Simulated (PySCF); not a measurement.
**What a change does: excited-state calculation on CH5B**

System: CH5B.
Method of run 1: TDDFT PBE0/6-31G*, vertical, gas phase, core orbitals frozen in the response (PySCF 2.14.0).

The geometry comes from this level: PBE0-D3(BJ)/def2-SVP. Text and figures count atoms from 1; the logs count them from 0 in places.

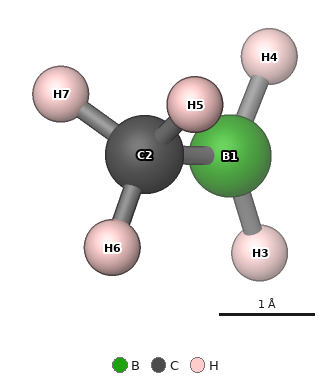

Fig. 1: The input geometry (ball-and-stick view, seen at a tilt; atoms are numbered from 1 in the order of the input). Bond lengths as drawn: B–C 1.56 Å, B–H 1.21 Å and C–H 1.10 to 1.11 Å.

**The input, run 1**
```
{"job": {"kind": "uv", "xc": "PBE0", "basis": "6-31G*"}, "charge": 0, "multiplicity": 1}
B      0.991585     0.099161    -0.076893
C     -0.553064    -0.081286    -0.021539
H      1.754640    -0.826672    -0.240876
H      1.467528     1.207736     0.044947
H     -0.935194     0.341643     0.925781
H     -0.925673    -1.108300    -0.133378
H     -1.011660     0.554701    -0.801750
```

The first line tells a small driver script what to run in PySCF; the rest is the geometry in Å.

Command:
```bash
OMP_NUM_THREADS=1 python <driver script> task.json out
```

Hardware: 1 CPU thread, shared host.

**Output (run 1)**
```
coarse grid: 5272 points
cycle   1  E = -65.8317494507  dE = -1.577e-01  |g| = 2.933e-01  |ddm| = 1.980e+00
cycle   2  E = -65.8313614087  dE =  3.880e-04  |g| = 2.985e-01  |ddm| = 5.001e-01
cycle   3  E = -65.8552454565  dE = -2.388e-02  |g| = 1.331e-02  |ddm| = 2.596e-01
cycle   4  E = -65.8552960024  dE = -5.055e-05  |g| = 5.204e-03  |ddm| = 2.232e-02
cycle   5  E = -65.8553051040  dE = -9.102e-06  |g| = 7.031e-04  |ddm| = 5.948e-03
final grid: 49280 points
cycle   6  E = -65.8404625248  dE = -7.548e-06  |g| = 4.688e-03  |ddm| = 9.809e-03
cycle   7  E = -65.8404616064  dE =  9.184e-07  |g| = 5.168e-03  |ddm| = 8.560e-03
cycle   8  E = -65.8404686054  dE = -6.999e-06  |g| = 1.438e-04  |ddm| = 4.188e-03
cycle   9  E = -65.8404686119  dE = -6.478e-09  |g| = 4.011e-05  |ddm| = 1.800e-04
cycle  10  E = -65.8404686123  dE = -4.803e-10  |g| = 6.358e-06  |ddm| = 4.247e-05
converged SCF energy = -65.8404686123

Static polarisability (au): isotropic 23.926, principal 18.410 25.190 28.178

Singlet excitations
state   eV       nm        f      main configurations
  1   5.9046    210.0   0.00039   H->L 0.99
  2   6.3182    196.2   0.00031   H-1->L 0.99
  3   8.9629    138.3   0.00415   H-3->L 0.99
  4   9.0675    136.7   0.12465   H-2->L 0.98
  5  10.8564    114.2   0.01240   H->L+1 0.99
  6  11.2386    110.3   0.06874   H-1->L+1 0.96
  7  11.3612    109.1   0.11804   H-4->L 0.91
  8  11.9463    103.8   0.07183   H-1->L+2 0.68, H->L+2 0.25
  9  11.9714    103.6   0.23370   H->L+2 0.70, H-1->L+2 0.25
 10  12.1357    102.2   0.01252   H->L+3 0.96

Triplet excitations (Tamm-Dancoff, eV): 5.1674 5.5996 8.0772 8.6491
```

The input of run 2 differs as follows (lines with − go, lines with + come):
```diff
-"basis": "6-31G*"
+"basis": "6-31+G*"
```

What does this change do to the results?

The total energy of run 2 is 1.6 kcal/mol lower, which measures the change of settings and not a stability. The HOMO goes from −8.81 to −8.95 eV. The LUMO goes from −0.89 to −1.23 eV. The dipole moment goes from 0.74 to 0.71 D. The lowest excitation goes from 5.90 to 5.79 eV. The strongest computed line goes from 11.97 to 9.52 eV (the strongest in each run, whichever transition that is). Diffuse functions give room to the loosely bound empty orbitals, which lowers the LUMO. The number of SCF iterations is the same. The basis functions go from 38 to 46.

**Output (run 2)**
```
coarse grid: 5272 points
cycle   1  E = -65.8347374115  dE = -1.493e-01  |g| = 2.896e-01  |ddm| = 1.893e+00
cycle   2  E = -65.8331618316  dE =  1.576e-03  |g| = 3.012e-01  |ddm| = 4.823e-01
cycle   3  E = -65.8577641048  dE = -2.460e-02  |g| = 1.339e-02  |ddm| = 2.488e-01
cycle   4  E = -65.8578171916  dE = -5.309e-05  |g| = 4.906e-03  |ddm| = 2.364e-02
cycle   5  E = -65.8578254234  dE = -8.232e-06  |g| = 8.282e-04  |ddm| = 6.149e-03
final grid: 49280 points
cycle   6  E = -65.8430063493  dE = -7.303e-06  |g| = 4.790e-03  |ddm| = 1.172e-02
cycle   7  E = -65.8430050339  dE =  1.315e-06  |g| = 5.393e-03  |ddm| = 8.349e-03
cycle   8  E = -65.8430127168  dE = -7.683e-06  |g| = 1.307e-04  |ddm| = 4.150e-03
cycle   9  E = -65.8430127221  dE = -5.295e-09  |g| = 4.088e-05  |ddm| = 1.723e-04
cycle  10  E = -65.8430127226  dE = -5.134e-10  |g| = 6.835e-06  |ddm| = 4.560e-05
converged SCF energy = -65.8430127226

Static polarisability (au): isotropic 26.306, principal 20.035 27.562 31.322

Singlet excitations
state   eV       nm        f      main configurations
  1   5.7917    214.1   0.00029   H->L 0.98
  2   6.2209    199.3   0.00144   H-1->L 0.98
  3   8.1390    152.3   0.00484   H->L+1 0.99
  4   8.6268    143.7   0.02760   H-1->L+1 0.97
  5   8.8248    140.5   0.00271   H-3->L 0.98
  6   8.8560    140.0   0.15813   H-2->L 0.86, H->L+3 0.10
  7   8.9457    138.6   0.07619   H->L+2 0.98
  8   9.2243    134.4   0.00823   H->L+3 0.89, H-2->L 0.10
  9   9.3814    132.2   0.00319   H->L+4 0.98
 10   9.5178    130.3   0.18449   H-1->L+2 0.98

Triplet excitations (Tamm-Dancoff, eV): 5.0980 5.5505 7.9610 8.0014
```

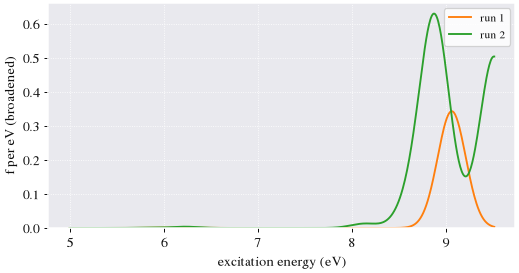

Fig. 2: Absorption of the two runs from their computed states, each broadened by a Gaussian of 0.35 eV full width; the range ends where the shorter list of states ends.

**The two runs side by side**

| quantity | run 1 | run 2 |
| --- | --- | --- |
| outcome | converged | converged |
| total energy (hartree) | −65.840469 | −65.843013 |
| HOMO (eV) | −8.81 | −8.95 |
| LUMO (eV) | −0.89 | −1.23 |
| dipole moment (D) | 0.74 | 0.71 |
| lowest excitation (eV) | 5.90 | 5.79 |
| SCF iterations | 10 | 10 |
| strongest computed line (eV) | 11.97 | 9.52 |
| basis functions | 38 | 46 |
| wall time (shared host) | 1.1 s | 1.4 s |

Hardware used for the timed runs behind this: one thread of Arm Neoverse V2. The machines were shared with other jobs.
